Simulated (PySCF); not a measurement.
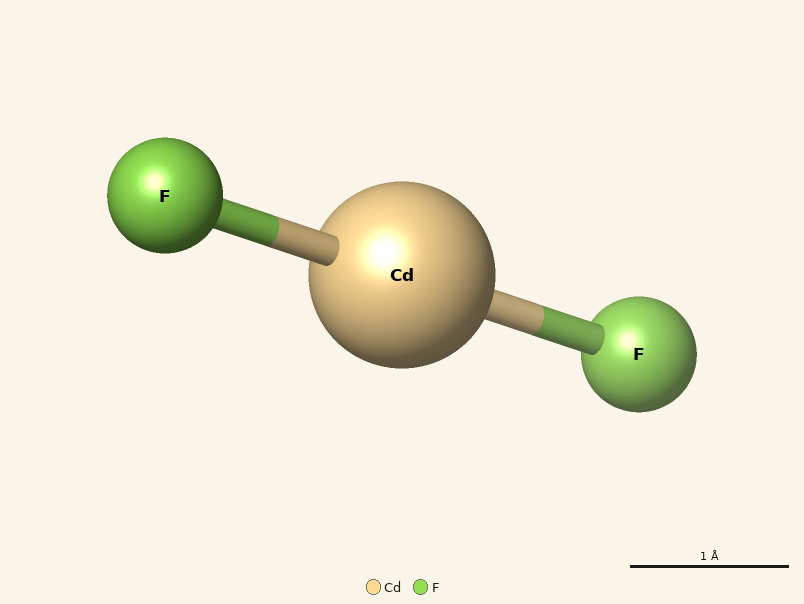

A ball-and-stick model of a molecule. Every bond is drawn as one stick, whatever its order.

Identify the structure.

The molecule is CdF₂. The point group is D∞h. All atoms lie on one line. Coordination: 1 Cd linear.

The parts below concern this one geometry. Atoms keep their numbers from picture to picture. The geometry was computed by an optimisation with PBE0/def2-TZVP with core potentials.

### Vibrations

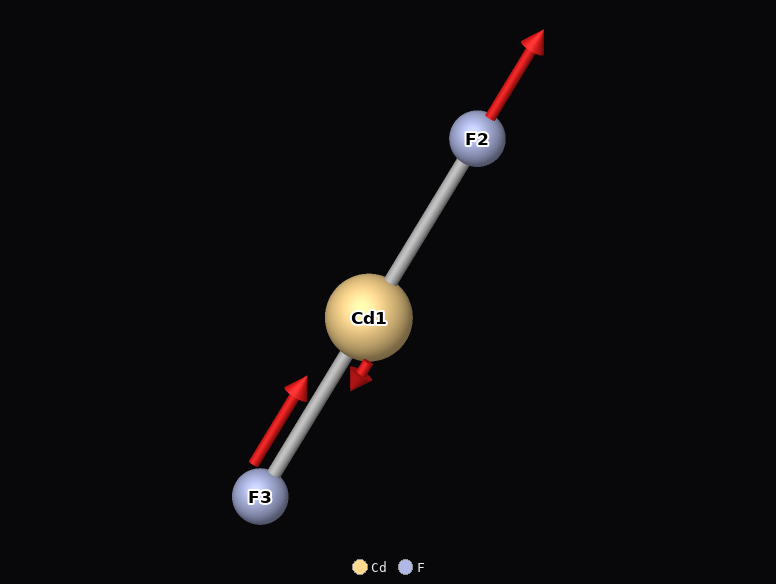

The arrows show one normal mode. Harmonic vibrations computed with RKS-based PBE0, Cd def2-TZVP with ECP28, F def2-TZVP; scalar-relativistic core potentials; density fitting (PySCF 2.14.0) at a stationary point of the same level.

Question: Describe the motion.

Answer: Mostly out-of-phase stretching of 2 Cd–F bonds.

Question: At what wavenumber does it lie?

Answer: 645 cm⁻¹, symmetry σu+ in D∞h, infrared intensity 103 km/mol; it is mode 4 of 4 counted from the lowest.

### Thermal motion

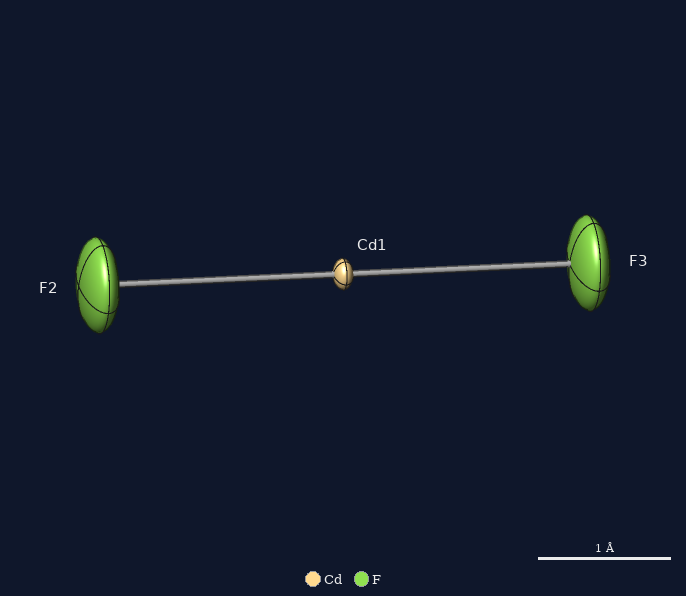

Displacement ellipsoids at the 50 % level, enlarged 2 times, from the internal vibrations of the free molecule (harmonic, no overall translation or rotation; no half-axis is drawn under 0.075 Å). Vibrations computed with RKS-based PBE0, Cd def2-TZVP with ECP28, F def2-TZVP; scalar-relativistic core potentials; density fitting (PySCF 2.14.0). Temperature: 600 K.

Question: Which atom moves most?

Answer: F2, F3, with U_eq = 0.0101 Å².

Give the displacement parameters, one line for each set of equivalent atoms.

| atom | U_eq (Å²) | rms amplitudes (Å) |
| --- | --- | --- |
| Cd1 | 0.0011 | 0.009, 0.040, 0.040 |
| F2, F3 | 0.0101 | 0.047, 0.118, 0.118 |

### Charges

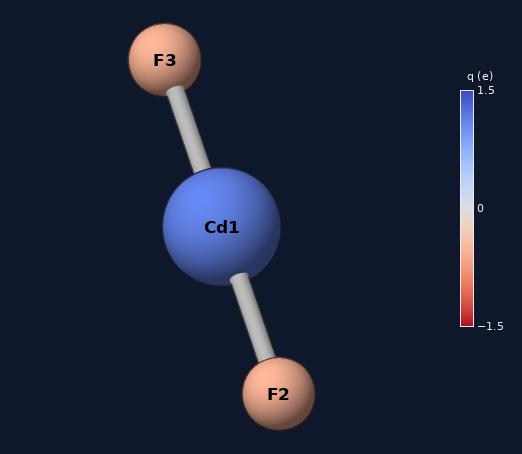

Atoms are coloured by their Mulliken charges. Properties computed with RKS-based PBE0, Cd def2-TZVP with ECP28, F def2-TZVP; scalar-relativistic core potentials; density fitting (PySCF 2.14.0).

List the Mulliken charges.

```csv
atom,value (e)
Cd1,1.11
F2,−0.55
F3,−0.55
```

Mulliken values depend strongly on the basis set and can even reverse the polarity of a bond.

Run time: the PySCF run behind this (3 atoms in its input) took 6.6 s of wall time on 4 threads (processor not recorded).
